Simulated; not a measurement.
# CsTlSe2: a trial structure relaxed, part 2 of 3

Aim: relax CsTlSe2 from this start, MAX phase (211) type (P6_3/mmc, No. 194), and see where it ends.

DFT PBE, scalar-relativistic, plane waves, PAW. The steps go on from the part before.

## Step 3: Coarse relaxation

File input.yaml:

```yaml
crystal:
  lattice:
    - [3.9439066546, 0.0, 0.0]
    - [-1.9719533273, 3.415523353, 0.0]
    - [0.0, 0.0, 17.651050762]
  atoms:
    - { symbol: Cs, position: [0.3333333333, 0.6666666667, 0.75] }
    - { symbol: Cs, position: [0.6666666667, 0.3333333333, 0.25] }
    - { symbol: Tl, position: [0.0, 0.0, 0.5] }
    - { symbol: Tl, position: [0.0, 0.0, 0.0] }
    - { symbol: Se, position: [0.3333333333, 0.6666666667, 0.414] }
    - { symbol: Se, position: [0.6666666667, 0.3333333333, 0.914] }
    - { symbol: Se, position: [0.6666666667, 0.3333333333, 0.586] }
    - { symbol: Se, position: [0.3333333333, 0.6666666667, 0.086] }
basis:
  ecutwfc: 420
kpoints:
  mp_grid: { grid: [6, 6, 1] }
hamiltonian:
  xc: pbe
scf:
  occupations: { method: gaussian, width: 0.1 }
  lower_state_search: "off"
output:
  forces: true
  stress: true
  eigenvalues: true
relax:
  adjacent_minimum: "off"
  f_tol: 0.04
  max_steps: 70
  cell: { stress_tol: 0.4 }
```

The run is started by

```bash
> dft run input.yaml --threads 1 --pin off --max-ram 2560MiB --backend cpu --events-out ev --progress --plain --runs-dir out
```

The log of the run:

```text
Warning: RAYON_NUM_THREADS=1 ignored (pool sized by the plan → 1); use --threads N
Engine: dft, aarch64-unknown-linux-gnu
Pseudopotentials: kind: paw
Pseudopotential: Cs, paw, valence charge 9, recommended cutoff 420 eV (normal), Cs.paw
Pseudopotential: Tl, paw, valence charge 13, recommended cutoff 420 eV (normal), Tl.paw
Pseudopotential: Se, paw, valence charge 16, recommended cutoff 420 eV (normal), Se.paw
Functional definition: PBE
  parameter kappa = 0.804
  parameter beta = 0.06672455060314922
  exchange = pbe_x(kappa = kappa, mu = beta*pi^2/3)
  correlation = pbe_c(beta = beta)
Crystal: 8 atoms, lattice volume = 237.769 Å³
Basis set: ecut = 420 eV, 4751 PW (Γ), exchange–correlation on 54×54×240 points (8 copies of the dense FFT grid, shifted against one another)
Bands: 65, of which v1, the nominal top of the filled ones, is band 54 counted from 1 (53 counted from 0)
Symmetry: 24 space group operations
Space group: P63/mmc (ITA 194), of the structure as read, at distance tolerance 6.2e-5 Å
k-points: 7 of 36
Non-local potential: Cs, projectors of the file, l = 0: 3, l = 1: 2, l = 2: 2, l = 3: 2
Non-local potential: Tl, projectors of the file, l = 0: 2, l = 1: 2, l = 2: 2, l = 3: 1
Non-local potential: Se, projectors of the file, l = 0: 2, l = 1: 2, l = 2: 3, l = 3: 1
PAW form: soft (Blöchl's): semilocal exchange-correlation on the pseudo side does not see the compensation charge
PAW one-centre angular grid: Cs, 194 points (default); XC on 64 Gauss nodes
PAW one-centre angular grid: Tl, 590 points (default); XC on 64 Gauss nodes
PAW one-centre angular grid: Se, 590 points (default); XC on 64 Gauss nodes
Initial density: superposition of atomic densities (neutral atoms: chi_scale 0, normalization atom), corrected by the library's trained network
Initial wavefunctions: pseudopotential atomic-orbital guess
Functional: x = pbe(κ = 0.804, μ = 0.2195149727645171), c = pbe(β = 0.06672455060314922)
SCF iter   1: F=—  HF=-56109.137994 eV  |F-HF|=—  |Δ(HF+E_count)|=         —  Δρ=2.03e-3  dr2=2.66e-2  ethr=1.77e-3  ⟨swp⟩=8.3  Hψ=1925  notcnv=0
preconditioner: auto → Resta (q_TF=auto, 2.392 Å⁻¹)  ε∞=3.9  [insulator: Δε(μ)=0.490 eV  Ē_g=11.331 eV  σ=0.100 eV  W_gap=1.00  n_scr=66 (ndim 8)  ℏωp=19.3 eV  f_vac=0.031  D(μ)=0.00/eV (n_scr^D=0)  ε∞_Penn≈3.9]
SCF iter   2: F=—  HF=-56109.135065 eV  |F-HF|=—  |Δ(HF+E_count)|=   2.93e-3  Δρ=1.04e-3  dr2=3.97e-3  ethr=2.46e-5  ⟨swp⟩=2.1  Hψ=728  notcnv=0
SCF iter   3: F=—  HF=-56109.134668 eV  |F-HF|=—  |Δ(HF+E_count)|=   3.97e-4  Δρ=3.77e-4  dr2=9.70e-4  ethr=3.67e-6  ⟨swp⟩=2.0  Hψ=794  notcnv=0
SCF iter   4: F=—  HF=-56109.134582 eV  |F-HF|=—  |Δ(HF+E_count)|=   8.61e-5  Δρ=1.59e-4  dr2=1.88e-4  ethr=8.99e-7  ⟨swp⟩=2.7  Hψ=715  notcnv=0
SCF iter   5: F=—  HF=-56109.134597 eV  |F-HF|=—  |Δ(HF+E_count)|=   1.52e-5  Δρ=5.27e-5  dr2=1.39e-5  ethr=1.74e-7  ⟨swp⟩=2.0  Hψ=549  notcnv=0
SCF iter   6: F=—  HF=-56109.134682 eV  |F-HF|=—  |Δ(HF+E_count)|=   8.50e-5  Δρ=2.19e-5  dr2=2.04e-6  ethr=1.29e-8  ⟨swp⟩=2.0  Hψ=795  notcnv=0
SCF iter   7: F=—  HF=-56109.134683 eV  |F-HF|=—  |Δ(HF+E_count)|=   9.89e-7  Δρ=6.15e-6  dr2=2.96e-7  ethr=1.89e-9  ⟨swp⟩=2.3  Hψ=711  notcnv=0
SCF iter   8: F=-56109.134683 eV  HF=-56109.134683 eV  |F-HF|=7.63e-9  |Δ(HF+E_count)|=   9.21e-8  Δρ=1.53e-6  dr2=8.96e-9  ethr=9.26e-11  ⟨swp⟩=10.1  Hψ=1935  notcnv=0
SCF 1 converged in 8 iterations: F = -56109.134683 eV  dr2 = 8.96e-9
relax step   1: F+E_penalty+E_count = -56109.13468292 eV  Δ(F+E_penalty+E_count) = +0.000e0 eV  max|allowed force component| = 1.373e0 eV/Å  Δτ_max = 0.0000 Å  P = +6.697 GPa  Ω = 237.769 Å³  (8 SCF iters, dr2 threshold 1.00e-7 eV, accepted)
Crystal: 8 atoms, lattice volume = 261.722 Å³
Basis set: ecut = 420 eV, 5027 PW (Γ), exchange–correlation on 54×54×240 points (8 copies of the dense FFT grid, shifted against one another)
Initial density: handed on by an earlier stage of this run
Initial wavefunctions: those handed on with the density
iter 1 solved again at ethr=8.44e-4 eV; its pass at ethr=3.10e-3 eV (dr2=9.12e-1 eV) is discarded
SCF iter   1: F=—  HF=-56110.361815 eV  |F-HF|=—  |Δ(HF+E_count)|=         —  Δρ=1.28e-2  dr2=9.13e-1  ethr=8.44e-4  ⟨swp⟩=1.1  Hψ=2766  notcnv=0
preconditioner: auto → LDOS  [insulator: Δε(μ)=0.271 eV  Ē_g=11.186 eV  σ=0.100 eV  W_gap=0.93  n_scr=66 (ndim 8)  ℏωp=18.4 eV  f_vac=0.050  D(μ)=0.39/eV (n_scr^D=2)  ε∞_Penn≈3.7  β→1.0]
SCF iter   2: F=—  HF=-56110.716579 eV  |F-HF|=—  |Δ(HF+E_count)|=   3.55e-1  Δρ=1.32e-2  dr2=2.49e0  ethr=8.44e-4  ⟨swp⟩=4.7  Hψ=1281  notcnv=0  defer=15  recentre
SCF iter   3: F=—  HF=-56110.138555 eV  |F-HF|=—  |Δ(HF+E_count)|=   5.78e-1  Δρ=2.27e-3  dr2=2.16e-2  ethr=8.44e-4  ⟨swp⟩=4.4  Hψ=1010  notcnv=0  defer=30
SCF iter   4: F=—  HF=-56110.135791 eV  |F-HF|=—  |Δ(HF+E_count)|=   2.76e-3  Δρ=3.20e-4  dr2=1.64e-4  ethr=2.00e-5  ⟨swp⟩=2.9  Hψ=859  notcnv=0  defer=30
SCF iter   5: F=—  HF=-56110.136063 eV  |F-HF|=—  |Δ(HF+E_count)|=   2.73e-4  Δρ=7.49e-5  dr2=1.38e-5  ethr=1.52e-7  ⟨swp⟩=2.0  Hψ=828  notcnv=0  defer=30
SCF iter   6: F=—  HF=-56110.136060 eV  |F-HF|=—  |Δ(HF+E_count)|=   3.24e-6  Δρ=1.95e-5  dr2=9.03e-7  ethr=1.28e-8  ⟨swp⟩=2.0  Hψ=803  notcnv=0  defer=30
SCF iter   7: F=-56110.136060 eV  HF=-56110.136060 eV  |F-HF|=1.26e-8  |Δ(HF+E_count)|=   8.14e-8  Δρ=3.12e-6  dr2=2.22e-8  ethr=7.41e-10  ⟨swp⟩=14.1  Hψ=2444  notcnv=0
the search or the solves at the SCF's close seem to have found levels that the self-consistency loop had missed (the run counts 1). By its estimate they hold under 1e-12 electrons; where the run keeps them, the occupations were computed again with them
SCF 2 converged in 7 iterations: F = -56110.136060 eV  dr2 = 2.22e-8
relax step   2: F+E_penalty+E_count = -56110.13605998 eV  Δ(F+E_penalty+E_count) = -1.001e0 eV  max|allowed force component| = 2.858e-1 eV/Å  Δτ_max = 0.1608 Å  P = +0.360 GPa  Ω = 261.722 Å³  energy of the carried Pulay correction = -3.295e-3 eV  (7 SCF iters, dr2 threshold 8.00e-7 eV, accepted)
Crystal: 8 atoms, lattice volume = 269.233 Å³
Basis set: ecut = 420 eV, 5223 PW (Γ), exchange–correlation on 54×54×240 points (8 copies of the dense FFT grid, shifted against one another)
iter 1 solved again at ethr=8.20e-5 eV; its pass at ethr=3.10e-3 eV (dr2=8.85e-2 eV) is discarded
SCF iter   1: F=—  HF=-56110.417733 eV  |F-HF|=—  |Δ(HF+E_count)|=         —  Δρ=5.13e-3  dr2=8.48e-2  ethr=8.20e-5  ⟨swp⟩=2.3  Hψ=2919  notcnv=0
preconditioner: auto → LDOS  [insulator: Δε(μ)=0.279 eV  Ē_g=11.064 eV  σ=0.100 eV  W_gap=0.92  n_scr=66 (ndim 8)  ℏωp=18.1 eV  f_vac=0.064  D(μ)=0.29/eV (n_scr^D=2)  ε∞_Penn≈3.7  β→1.0]
SCF iter   2: F=—  HF=-56110.421882 eV  |F-HF|=—  |Δ(HF+E_count)|=   4.15e-3  Δρ=3.50e-3  dr2=1.05e-1  ethr=7.85e-5  ⟨swp⟩=4.1  Hψ=1090  notcnv=0
SCF iter   3: F=—  HF=-56110.393868 eV  |F-HF|=—  |Δ(HF+E_count)|=   2.80e-2  Δρ=4.69e-4  dr2=1.03e-3  ethr=7.85e-5  ⟨swp⟩=3.4  Hψ=755  notcnv=0  defer=15
SCF iter   4: F=—  HF=-56110.393805 eV  |F-HF|=—  |Δ(HF+E_count)|=   6.25e-5  Δρ=1.08e-4  dr2=2.49e-5  ethr=9.55e-7  ⟨swp⟩=2.3  Hψ=755  notcnv=0  defer=15
SCF iter   5: F=—  HF=-56110.393859 eV  |F-HF|=—  |Δ(HF+E_count)|=   5.40e-5  Δρ=1.84e-5  dr2=8.80e-7  ethr=2.30e-8  ⟨swp⟩=2.0  Hψ=760  notcnv=0  defer=15
SCF iter   6: F=-56110.393859 eV  HF=-56110.393860 eV  |F-HF|=6.88e-8  |Δ(HF+E_count)|=   2.86e-7  Δρ=5.39e-6  dr2=1.01e-7  ethr=7.41e-10  ⟨swp⟩=12.4  Hψ=2662  notcnv=0
SCF 3 converged in 6 iterations: F = -56110.393859 eV  dr2 = 1.01e-7
relax step   3: F+E_penalty+E_count = -56110.39385947 eV  Δ(F+E_penalty+E_count) = -2.578e-1 eV  max|allowed force component| = 1.184e-1 eV/Å  Δτ_max = 0.0694 Å  P = +0.149 GPa  Ω = 269.233 Å³  energy of the carried Pulay correction = -4.264e-3 eV  (6 SCF iters, dr2 threshold 8.00e-7 eV, accepted)
[... 10 lines left out ...]
relax step   4: F+E_penalty+E_count = -56110.40221903 eV  Δ(F+E_penalty+E_count) = -8.360e-3 eV  max|allowed force component| = 5.555e-2 eV/Å  Δτ_max = 0.0115 Å  P = +0.032 GPa  Ω = 269.739 Å³  energy of the carried Pulay correction = -4.328e-3 eV  (5 SCF iters, dr2 threshold 8.00e-7 eV, accepted)
[... 10 lines left out ...]
relax step   5: F+E_penalty+E_count = -56110.40400282 eV  Δ(F+E_penalty+E_count) = -1.784e-3 eV  max|allowed force component| = 2.425e-3 eV/Å  Δτ_max = 0.0108 Å  P = -0.008 GPa  Ω = 269.587 Å³  energy of the carried Pulay correction = -4.309e-3 eV  (5 SCF iters, dr2 threshold 1.93e-7 eV, accepted)
Basis set: ecut = 420 eV, 5257 PW (Γ), exchange–correlation on 60×60×240 points (8 copies of the dense FFT grid, shifted against one another)
Initial wavefunctions: pseudopotential atomic-orbital guess (no wavefunctions were taken with the density)
iter 1 solved again at ethr=5.12e-7 eV; its pass at ethr=3.10e-3 eV (dr2=5.53e-4 eV) is discarded
SCF iter   1: F=—  HF=-56110.373514 eV  |F-HF|=—  |Δ(HF+E_count)|=         —  Δρ=8.97e-4  dr2=6.14e-5  ethr=5.12e-7  ⟨swp⟩=3.0  Hψ=2881  notcnv=0
preconditioner: auto → LDOS  [insulator: Δε(μ)=0.267 eV  Ē_g=11.098 eV  σ=0.100 eV  W_gap=0.90  n_scr=66 (ndim 8)  ℏωp=18.1 eV  f_vac=0.066  D(μ)=0.34/eV (n_scr^D=2)  ε∞_Penn≈3.7  β→1.0]
SCF iter   2: F=—  HF=-56110.408063 eV  |F-HF|=—  |Δ(HF+E_count)|=   3.45e-2  Δρ=4.95e-5  dr2=1.87e-5  ethr=5.69e-8  ⟨swp⟩=2.0  Hψ=694  notcnv=0
SCF iter   3: F=—  HF=-56110.408038 eV  |F-HF|=—  |Δ(HF+E_count)|=   2.49e-5  Δρ=2.32e-5  dr2=9.69e-7  ethr=1.73e-8  ⟨swp⟩=2.0  Hψ=834  notcnv=0
SCF iter   4: F=—  HF=-56110.408173 eV  |F-HF|=—  |Δ(HF+E_count)|=   1.35e-4  Δρ=6.22e-6  dr2=2.70e-7  ethr=8.98e-10  ⟨swp⟩=2.0  Hψ=834  notcnv=0
SCF iter   5: F=—  HF=-56110.408173 eV  |F-HF|=—  |Δ(HF+E_count)|=   1.64e-7  Δρ=2.19e-6  dr2=3.16e-8  ethr=2.50e-10  ⟨swp⟩=2.6  Hψ=712  notcnv=0
SCF iter   6: F=-56110.408173 eV  HF=-56110.408173 eV  |F-HF|=2.71e-9  |Δ(HF+E_count)|=   5.41e-9  Δρ=5.99e-7  dr2=4.64e-9  ethr=4.74e-12  ⟨swp⟩=7.6  Hψ=1934  notcnv=0
SCF 6 converged in 6 iterations: F = -56110.408173 eV  dr2 = 4.64e-9
relax step   6: F+E_penalty+E_count = -56110.40817286 eV  Δ(F+E_penalty+E_count) = -4.170e-3 eV  max|allowed force component| = 1.710e-3 eV/Å  Δτ_max = 0.0000 Å  P = +0.000 GPa  Ω = 269.587 Å³  stress off target by 1.07e-2 GPa  SCF on the basis re-selected at this cell (its energy is not comparable with the rows above)  (6 SCF iters)
basis re-selected at this cell: Δ(F+E_penalty+E_count) = -4.170e-3 eV, ΔP = +0.009 GPa vs the last step (what re-selecting the basis moved, of the pressure what is left beyond the Pulay correction that the steps carried, after the strain that the cell walked since its last selection, with what the two solves' SCF thresholds leave and, on support functions, any second-order correction that the steps lacked; it is no measure of the basis error at this ecutwfc). The dense FFT grid was sized anew with the basis: this SCF ran on 30×30×120 points, the steps before it on 27×27×120, so part of this shift can come from that change (see relax.cell in the input reference). This SCF's stress stands 1.07e-2 GPa from its target on what of the cell is left free (relax.cell.stress_tol is 4.00e-1 GPa) and its largest allowed force component is 1.71e-3 eV/Å (relax.f_tol is 4.00e-2 eV/Å): within both
SCF converged after 6 iterations
Free energy (F): -56110.408173 eV
Harris-Foulkes:  -56110.408173 eV  (|F-HF|=2.71e-9)
Internal energy: -56110.406426 eV  (E = F + TS)
E sigma→0 (E₀):  -56110.407299 eV
Entropy (-TS):   -0.001747 eV (-0.218 meV/atom)
Fermi energy:    6.383488 eV
--- Per-component energies (eV) ---
  E_band       = -1701.647417
  E_kinetic    = 1432.957804
  E_local      = -14996.886893  (includes V_loc(G=0)·N_el)
  E_nonlocal   = -1687.080760
  E_hartree    = 7101.626087
  E_xc         = -1221.885933
  E_vxc        = -924.211781  (∫ρ·V_xc dr)
  E_paw        = -38119.005386  (= ΣΔE_a)
  E_vpaw       = 270.318901  (= ΣTr[D̂ρ^β])
  E_aug_tail   = -0.002315  (compensation charges beyond the density's cutoff)
  E_ewald      = -8620.129029
  E_smearing   = -0.001747  (= −TS)
  E_closure    = 0.000000  (closes the sum)
  Σ components = -56110.408173   (vs F -56110.408173, Δ=0.00e0)
--- Forces (eV/Å), atoms counted from 1 ---
  atom   1  Cs    -0.00000000     0.00000000     0.00000000
  atom   2  Cs    -0.00000000    -0.00000000    -0.00000000
  atom   3  Tl     0.00000000     0.00000000     0.00000000
  atom   4  Tl     0.00000000     0.00000000     0.00000000
  atom   5  Se     0.00000000     0.00000000    -0.00170963
  atom   6  Se     0.00000000    -0.00000000    -0.00170963
  atom   7  Se     0.00000000    -0.00000000     0.00170963
  atom   8  Se    -0.00000000     0.00000000     0.00170963
  max |Σ_I F_I| component: 9.25e-18 eV/Å
--- Stress (GPa, compression-positive) ---
        0.005866      -0.000000      -0.000000
       -0.000000       0.005866      -0.000000
       -0.000000      -0.000000      -0.010687
  P = ⅓ Tr σ = 0.0003 GPa (0.003 kbar)
--- Band table (eV; the first three rows and the last of 7) ---
  k-point 0: bands = ["-40.0237", "-40.0237", "-40.0237", "-40.0237", "-40.0237", "-40.0237", "-40.0237", "-40.0237", "-39.9812", "-39.9812", "-39.9812", "-39.9812", "-39.9811", "-39.9811", "-39.9811", "-39.9811", "-39.9656", "-39.9656", "-39.9656", "-39.9656", "-15.0866", "-15.0866", "-5.9008", "-5.8260", "-5.1764", "-5.0520", "-4.3216", "-4.3216", "-4.3215", "-4.3215", "-4.2463", "-4.2389", "-4.1968", "-4.1968", "-4.1968", "-4.1968", "-1.8122", "-1.7000", "-1.5946", "-1.5946", "-1.5944", "-1.5944", "1.7058", "1.9128", "5.2823", "5.7653", "5.7653", "5.7663", "5.7663", "6.0686", "6.1196", "6.1196", "6.1283", "6.1283", "6.4757", "7.2720", "9.2485", "9.5592", "9.5604", "9.6616", "11.2057", "11.2057", "11.3947", "11.3947", "11.6686"]
  k-point 1: bands = ["-40.0237", "-40.0237", "-40.0237", "-40.0237", "-40.0237", "-40.0237", "-40.0237", "-40.0237", "-39.9812", "-39.9812", "-39.9812", "-39.9812", "-39.9811", "-39.9811", "-39.9811", "-39.9811", "-39.9656", "-39.9656", "-39.9656", "-39.9656", "-15.0652", "-15.0651", "-5.7562", "-5.6996", "-5.3028", "-5.2407", "-4.3077", "-4.3076", "-4.2350", "-4.2307", "-4.2156", "-4.2128", "-4.1909", "-4.1908", "-4.0820", "-4.0518", "-1.8210", "-1.8007", "-1.7838", "-1.7017", "-1.6462", "-1.6459", "1.5674", "1.6250", "4.7328", "4.9570", "5.3781", "5.3815", "5.4210", "5.5558", "5.6762", "5.9941", "6.1557", "6.2064", "7.3932", "7.4875", "9.6467", "9.8599", "10.1128", "10.2527", "11.1086", "11.1952", "11.5188", "11.5335", "11.6177"]
  k-point 2: bands = ["-40.0237", "-40.0237", "-40.0237", "-40.0237", "-40.0237", "-40.0237", "-40.0237", "-40.0237", "-39.9812", "-39.9812", "-39.9812", "-39.9812", "-39.9811", "-39.9811", "-39.9811", "-39.9811", "-39.9656", "-39.9656", "-39.9656", "-39.9656", "-15.0215", "-15.0215", "-5.5746", "-5.5738", "-5.3093", "-5.3049", "-4.2934", "-4.2932", "-4.2398", "-4.2396", "-4.1949", "-4.1941", "-4.1642", "-4.1642", "-3.7095", "-3.6986", "-2.2059", "-2.1477", "-1.7564", "-1.7468", "-1.7464", "-1.7450", "1.0559", "1.0728", "3.8556", "3.8685", "4.8182", "4.8534", "4.9350", "5.1964", "5.7890", "5.8281", "6.0760", "6.2109", "7.2281", "7.4627", "9.7217", "9.9610", "10.2553", "10.3452", "11.5333", "11.7617", "11.8936", "12.0773", "12.3112"]
  k-point 6: bands = ["-40.0237", "-40.0237", "-40.0237", "-40.0237", "-40.0237", "-40.0237", "-40.0237", "-40.0237", "-39.9813", "-39.9813", "-39.9812", "-39.9812", "-39.9812", "-39.9812", "-39.9811", "-39.9811", "-39.9655", "-39.9655", "-39.9655", "-39.9655", "-14.9884", "-14.9884", "-5.4463", "-5.4463", "-5.4129", "-5.4129", "-4.1981", "-4.1981", "-4.1973", "-4.1973", "-4.1888", "-4.1883", "-3.8098", "-3.8098", "-3.7649", "-3.7649", "-2.2005", "-2.1957", "-2.0899", "-2.0899", "-1.7745", "-1.7745", "0.6283", "0.6744", "3.8991", "3.8991", "3.9780", "3.9780", "4.1957", "4.4086", "5.8340", "5.8340", "5.8692", "5.8692", "7.4590", "7.8932", "10.9505", "11.0010", "11.2937", "11.2937", "11.6151", "11.7340", "11.8580", "11.8580", "12.5561"]
--- Relaxed structure (5 steps of the walk, 5 accepted, 1 SCFs on fresh bases) ---
  F+E_penalty+E_count = -56110.40817286 eV   max|allowed force component| = 1.710e-3 eV/Å   (the final SCF, on the basis selected at the relaxed cell)
  cell:  # Å, volume = 269.5874 Å³
    - [4.32722560278291, 5.558188652151315e-33, 7.152080986224118e-35]
    - [-2.163612801391455, 3.7474872999164304, 1.733002784596868e-35]
    - [3.200931350523679e-34, 2.743655443306011e-34, 16.624547974405367]
  atoms:
    - { symbol: Cs, position: [0.3333333333333333, 0.6666666666666666, 0.75] }
    - { symbol: Cs, position: [0.6666666666666666, 0.3333333333333333, 0.24999999999999997] }
    - { symbol: Tl, position: [2.4052231337315838e-36, 1.2892778399152226e-34, 0.49999999999999994] }
    - { symbol: Tl, position: [-3.254587873136445e-34, 1.850216490083348e-35, -1.9655753069515837e-19] }
    - { symbol: Se, position: [0.3333333333333333, 0.6666666666666666, 0.4075530067377541] }
    - { symbol: Se, position: [0.6666666666666666, 0.3333333333333333, 0.9075530067377539] }
    - { symbol: Se, position: [0.6666666666666666, 0.3333333333333333, 0.5924469932622457] }
    - { symbol: Se, position: [0.3333333333333333, 0.6666666666666666, 0.09244699326224583] }
```

Wall time 37 s (1 thread of Arm Neoverse V2, shared host); peak memory 0.56 GiB.

Relaxation path:

| step | energy from step 1 (eV/cell) | largest force component (eV/Å) | pressure (GPa) | volume (Å³) |
| --- | --- | --- | --- | --- |
| 1 | 0.0000 | 1.3726 | 6.70 | 237.77 |
| 2 | -1.0014 | 0.2858 | 0.36 | 261.72 |
| 3 | -1.2592 | 0.1184 | 0.15 | 269.23 |
| 4 | -1.2675 | 0.0555 | 0.03 | 269.74 |
| 5 | -1.2693 | 0.0024 | -0.01 | 269.59 |
| 6 | -1.2735 | 0.0017 | 0.00 | 269.59 |

Step 1 is the start. Step 6 repeats the geometry before it on a plane-wave basis chosen anew for that cell, so its energy need not be comparable with the rows above.

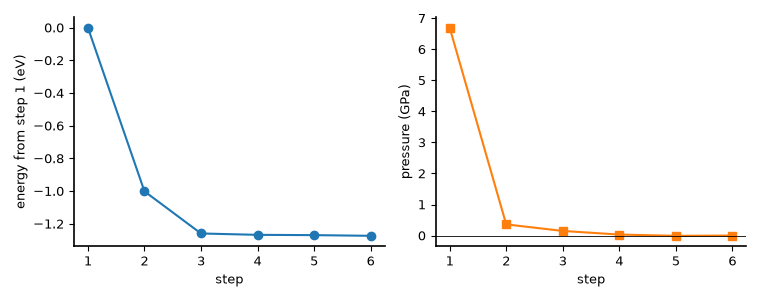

Energy and pressure along the relaxation.

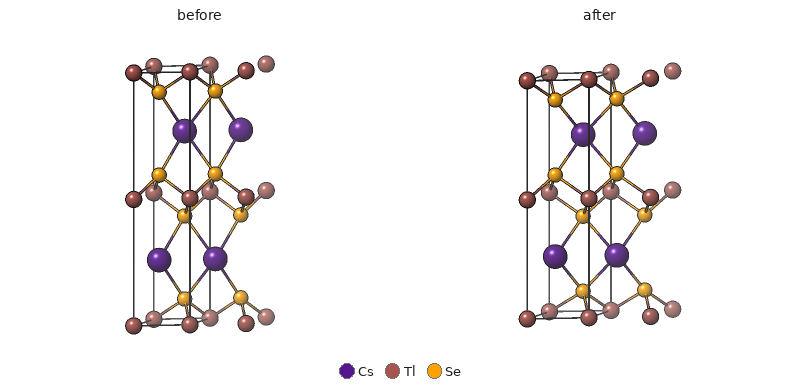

Before and after, at one scale.

|  | before | after | change |
| --- | --- | --- | --- |
| a (Å) | 3.944 | 4.327 | +9.7 % |
| b (Å) | 3.944 | 4.327 | +9.7 % |
| c (Å) | 17.651 | 16.625 | -5.8 % |
| volume (Å³/atom) | 29.72 | 33.70 | +13.4 % |
| shortest distance (Å) | 2.737 | 2.933 | +7.2 % |
| space group (0.01 Å) | P6_3/mmc | P6_3/mmc | same |

The run keeps the 24 symmetry operations of the start, so it could not have lowered the symmetry.

(Part 2 of 3 ends here.)
